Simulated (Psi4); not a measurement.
**[HO2]− (SMILES [O-]O): B2PLYP/cc-pVDZ (density fitting, density fitting for correlation, sweep point 4)**

Aim: the vertical ionisation energy of [HO2]− at B2PLYP/cc-pVDZ (density fitting, density fitting for correlation, sweep point 4), from 2 runs. 

The results are computed with Psi4 1.11.

4 further runs of the same task are left out: 4 set aside as unsound or not needed.

## Step 1: Starting point

[HO2]− has 3 atoms, charge -1, and is taken as a singlet. As SMILES, `[O-]O`. The shape is that of a PBE0-D4/def2-TZVPD optimisation.

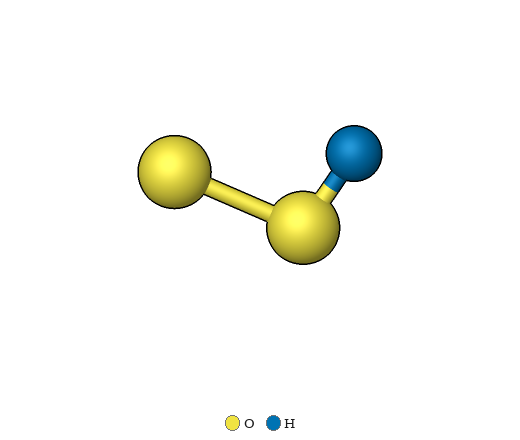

The structure, seen from a chosen angle (oxygen yellow, hydrogen blue).

## Step 2: A single-point energy at B2PLYP/cc-pVDZ (density fitting, density fitting for correlation, sweep point 4)

input.dat

```
memory 1.6 GB

molecule {
  -1 1
  O     -0.67606842     1.93808422    -0.15274656
  O     -0.45780505    -0.84259108    -0.34156800
  H      1.13389237    -1.09551203     0.49429566
  units bohr
  symmetry c1
}

set basis cc-pVDZ
set puream true
set scf_type df
set num_frozen_docc 2
set dft_radial_points 50
set dft_spherical_points 194

result, w = energy('b2plyp', return_wfn=True)
```

Run with:

```
$ psi4 input.dat output.dat -n 1
```

output.dat:

```text
[...]
  Running in c1 symmetry.
[...]
  Nuclear repulsion =   29.527067201919131
[...]
  Multiplicity = 1
[...]
  Nalpha       = 9
  Nbeta        = 9
[...]
    Number of basis functions: 33
[...]
   @DF-RKS iter   1:  -150.51760916418411   -6.60884e-01   1.67508e-02 ADIIS/DIIS
[...]
   @DF-RKS iter   8:  -150.64585459793457   -2.83183e-08   8.93170e-07 DIIS
[...]
    Orbital Energies [Eh]
    ---------------------
    Doubly Occupied:
       1A    -19.439014     2A    -19.341286     3A     -0.858475
       4A     -0.582883     5A     -0.234051     6A     -0.117781
       7A     -0.117762     8A      0.038122     9A      0.062447
[...]
  @DF-RKS Final Energy:  -150.64585459793457
   => Energetics <=
    Nuclear Repulsion Energy =             29.5270672019191309
    One-Electron Energy =                -273.0288693827974953
    Two-Electron Energy =                 101.3864036136821625
    DFT Exchange-Correlation Energy =      -8.5304560307383603
    Empirical Dispersion Energy =           0.0000000000000000
    VV10 Nonlocal Energy =                  0.0000000000000000
    Total Energy =                       -150.6458545979345729
[...]
 Multipole Moments:
 ------------------------------------------------------------------------------------
     Multipole            Electronic (a.u.)      Nuclear  (a.u.)        Total (a.u.)
 ------------------------------------------------------------------------------------
 L = 1.  Multiply by 2.5417464519 to convert [e a0] to [Debye]
 Dipole X            :         -0.3085383            0.8887421            0.5802038
 Dipole Y            :          0.1208205           -0.7937641           -0.6729436
 Dipole Z            :          0.0000000           -0.0000000            0.0000000
 Magnitude           :                                                    0.8885323
[...]
```

It took 3.9 s on 1 thread of Intel Xeon at 2.70GHz, shared host; peak memory 0.23 GiB.

## Step 3: Doublet neutral HO2 at the same level

input.in

```
memory 1600 mb

molecule geom {
  0 2
  O     -0.67606842     1.93808422    -0.15274656
  O     -0.45780505    -0.84259108    -0.34156800
  H      1.13389237    -1.09551203     0.49429566
  units au
  symmetry c1
}

set basis cc-pVDZ
set reference uks
set puream true
set scf_type df
set num_frozen_docc 2
set dft_radial_points 50
set dft_spherical_points 194
set maxiter 100

energy_value, wavefunction = energy('b2plyp', return_wfn=True)
```

Run with:

```
$ psi4 -i input.in -o input.out -n 1
```

input.out:

```text
[...]
  Running in c1 symmetry.
[...]
  Nuclear repulsion =   29.527067201919131
[...]
  Multiplicity = 2
[...]
  Nalpha       = 9
  Nbeta        = 8
[...]
    Number of basis functions: 33
[...]
   @DF-UKS iter   1:  -150.61985980352284   -7.63134e-01   7.23547e-03 ADIIS/DIIS
[...]
   @DF-UKS iter  13:  -150.65645429141244   -3.97520e-09   4.85662e-07 DIIS
[...]
   @S^2 Observed:                7.587475921E-01
[...]
    Orbital Energies [Eh]
    ---------------------
    Alpha Occupied:
       1A    -19.861540     2A    -19.836960     3A     -1.278485
       4A     -1.039309     5A     -0.614241     6A     -0.566586
       7A     -0.523486     8A     -0.415373     9A     -0.413599
    Alpha Virtual:
      10A      0.063203    11A      0.119087    12A      0.654316
      13A      0.920082    14A      0.937520    15A      0.972404
      16A      1.029936    17A      1.048159    18A      1.137064
      19A      1.375195    20A      1.381076    21A      1.549588
      22A      1.785737    23A      2.200058    24A      2.386761
      25A      2.444814    26A      2.611891    27A      2.647809
[...]
  @DF-UKS Final Energy:  -150.65645429141244
   => Energetics <=
    Nuclear Repulsion Energy =             29.5270672019191309
    One-Electron Energy =                -266.0148418959804530
    Two-Electron Energy =                  94.1567045498327388
    DFT Exchange-Correlation Energy =      -8.3253841471838488
    Empirical Dispersion Energy =           0.0000000000000000
    VV10 Nonlocal Energy =                  0.0000000000000000
    Total Energy =                       -150.6564542914124445
[...]
 Multipole Moments:
 ------------------------------------------------------------------------------------
     Multipole            Electronic (a.u.)      Nuclear  (a.u.)        Total (a.u.)
 ------------------------------------------------------------------------------------
 L = 1.  Multiply by 2.5417464519 to convert [e a0] to [Debye]
 Dipole X            :         -0.1797074            0.8887421            0.7090347
 Dipole Y            :          0.5207292           -0.7937641           -0.2730349
 Dipole Z            :          0.0000000           -0.0000000            0.0000000
 Magnitude           :                                                    0.7597883
[...]
```

Run time: 4.2 s. Hardware: 1 thread of Intel Xeon at 2.70GHz, shared host; peak memory 0.23 GiB.

## Step 4: What came out

Level: B2PLYP/cc-pVDZ (density fitting, density fitting for correlation, sweep point 4), 2 core orbitals frozen.

| quantity | value |
| --- | --- |
| singlet [HO2]−: total energy | -150.76767 Eh |
| singlet [HO2]−: HOMO energy (SCF part's orbitals) | 1.70 eV |
| singlet [HO2]−: LUMO energy (SCF part's orbitals) | 9.81 eV |
| singlet [HO2]−: HOMO–LUMO gap (to an unbound level, set by the basis) | 8.11 eV |
| doublet neutral HO2: total energy | -150.77549 Eh |
| doublet neutral HO2: HOMO energy (SCF part's orbitals) (highest over α and β) | -10.54 eV |
| doublet neutral HO2: LUMO energy (SCF part's orbitals) (lowest over α and β) | -1.04 eV |
| doublet neutral HO2: ⟨S²⟩ | 0.759 |
| vertical detachment energy (to the doublet neutral) | -0.213 eV |

In words: The species is unbound against losing an electron at this level, by 0.21 eV (−20.5 kJ/mol); missing correlation or diffuse functions can give that sign where the real anion is bound. The HOMO (singlet [HO2]−) lies at positive energy, 1.70 eV; only total energies tell whether the electron is bound.
